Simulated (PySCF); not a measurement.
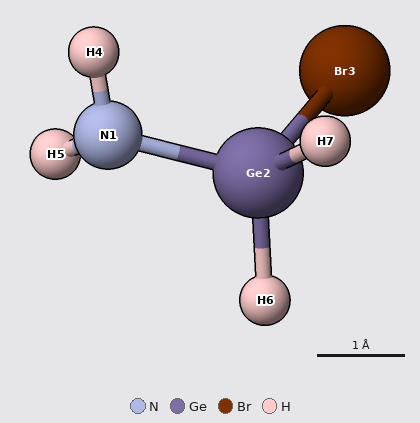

Fig. 1: The structure (ball-and-stick view, seen at a tilt; atoms are numbered from 1 in the order of the input). Sticks mark near contacts.

Run report: GeNH₄Br, core-level calculation

The run: core-level calculation of GeNH₄Br. Method and program: delta-SCF UKS SCAN, pcX-1 on the ionised atom, pcseg-1 elsewhere, spin-free X2C (PySCF 2.14.0).

Figures and captions count atoms from 1; the log counts them from 0 in places.

### Input file
```
{"job": {"kind": "xps", "basis": "pcX-1"}, "charge": 0, "multiplicity": 1}
N     -1.177646     0.238226    -0.014469
Ge     0.497619    -0.462381     0.000677
Br     2.166333     1.167229    -0.011693
H     -1.419553     0.791172     0.803842
H     -1.412513     0.768539    -0.849742
H      0.694928    -1.279925    -1.279615
H      0.687763    -1.247230     1.302219
```

The first line tells a small driver script what to run in PySCF; the rest is the geometry in Å.

Launched with:
```bash
OMP_NUM_THREADS=1 python <driver script> task.json out
```

### Output
```
ground state, core basis on atom 0 (N), 98 functions
  cycle   1  E = -4749.74345841  |g| = 4.68e-01
  cycle   2  E = -4749.64258703  |g| = 8.05e-01
  cycle   3  E = -4749.79100212  |g| = 1.08e-01
  cycle   4  E = -4749.79408156  |g| = 3.42e-02
  cycle   5  E = -4749.79445076  |g| = 9.49e-03
  cycle   6  E = -4749.79447880  |g| = 2.16e-03
  cycle   7  E = -4749.79447907  |g| = 6.71e-04
  cycle   8  E = -4749.79447808  |g| = 7.17e-05
  E(ground) = -4750.07161545 Eh
hole in N 1s of atom 0
  cycle   1  E = -4734.20874465  |g| = 1.85e+00
  cycle   2  E = -4733.06406599  |g| = 2.24e+00
  cycle   3  E = -4734.76265728  |g| = 5.04e-01
  cycle   4  E = -4734.82533581  |g| = 3.44e-01
  cycle   5  E = -4734.90569582  |g| = 8.68e-02
  cycle   6  E = -4734.91014572  |g| = 1.52e-02
  cycle   7  E = -4734.91030153  |g| = 4.46e-03
  cycle   8  E = -4734.91031623  |g| = 1.17e-03
  cycle   9  E = -4734.91031813  |g| = 4.00e-04
  E(ion) = -4735.18666736 Eh   <S^2> = 0.7654   hole on atom = 1.000   binding energy = 405.040 eV
```

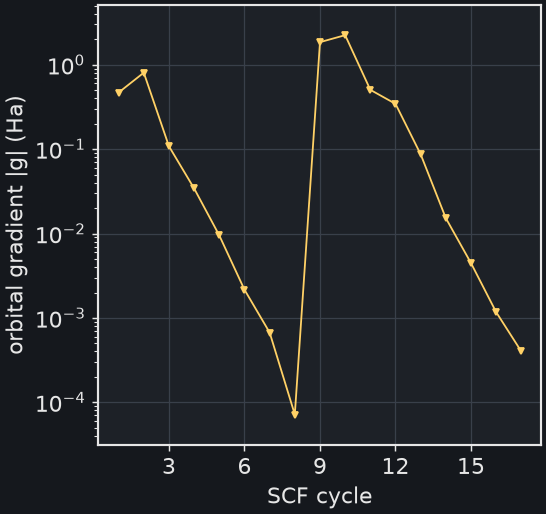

Fig. 2: Convergence of the self-consistent field: orbital gradient |g| against the SCF cycle. All cycles printed in the log are drawn one after another.

### Summary

- outcome: converged
- hardware: 1 CPU thread, shared host
- wall time: 2.9 s
- peak memory: 0.43 GiB

Hardware: one thread of Arm Neoverse V2. The machine was shared with other jobs.
